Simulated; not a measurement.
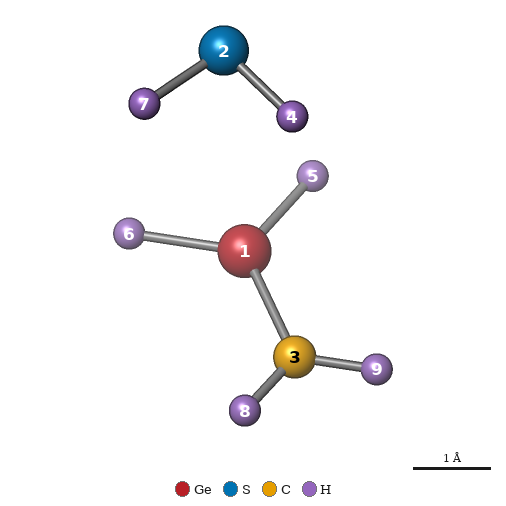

Orthographic view. Atoms fade into the background with distance from the viewer. The geometry was computed by an optimisation with PBE0-D4/def2-TZVP.

Write the connection table.

Ge1: C3, H5, H6
S2: H4, H7
C3: Ge1, H8, H9
H4: S2
H5: Ge1
H6: Ge1
H7: S2
H8: C3
H9: C3

Run time: the PBE0-D4/def2-TZVP run behind this (9 atoms in its input) took 50 s of wall time on 4 threads of Arm Neoverse V2. The host was shared, and the program was a development build.
